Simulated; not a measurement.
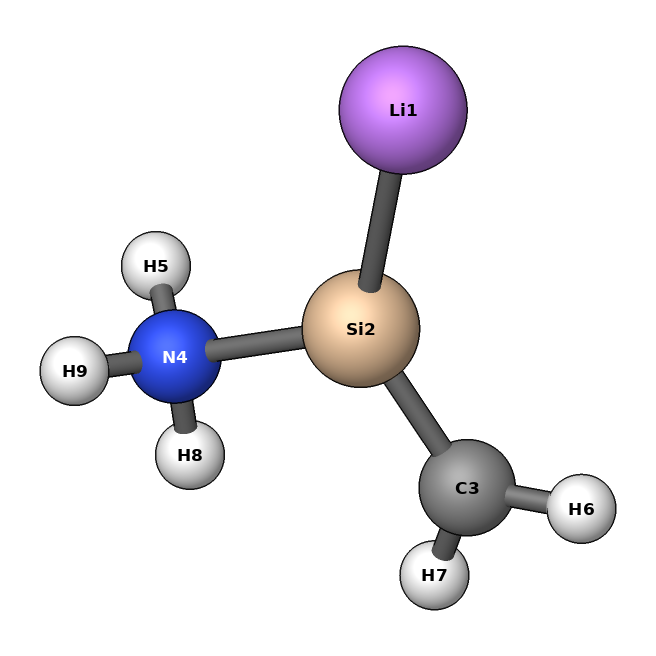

The questions are on Mulliken charges. State: charge +1, singlet. The geometry was computed by an optimisation with PBE0-D4/def2-TZVP. No frequency run is at hand to confirm it as a minimum. Level of theory: RKS PBE0-D4/def2-TZVP.

Which atom carries the highest charge (most positive or least negative)?

Li1 (0.81 e).

And the lowest?

N4 (−0.47 e).

Give the Mulliken charges atom by atom.

```tsv
atom	value (e)
Li1	0.81
Si2	−0.15
C3	−0.44
N4	−0.47
H5	0.31
H6	0.17
H7	0.16
H8	0.31
H9	0.31
```

Mulliken values depend strongly on the basis set and can even reverse the polarity of a bond.

Cost: the PBE0-D4/def2-TZVP run behind this (9 atoms in its input) took 43 s on 2 threads of Arm Neoverse V2. The host was shared, and the program was a development build.
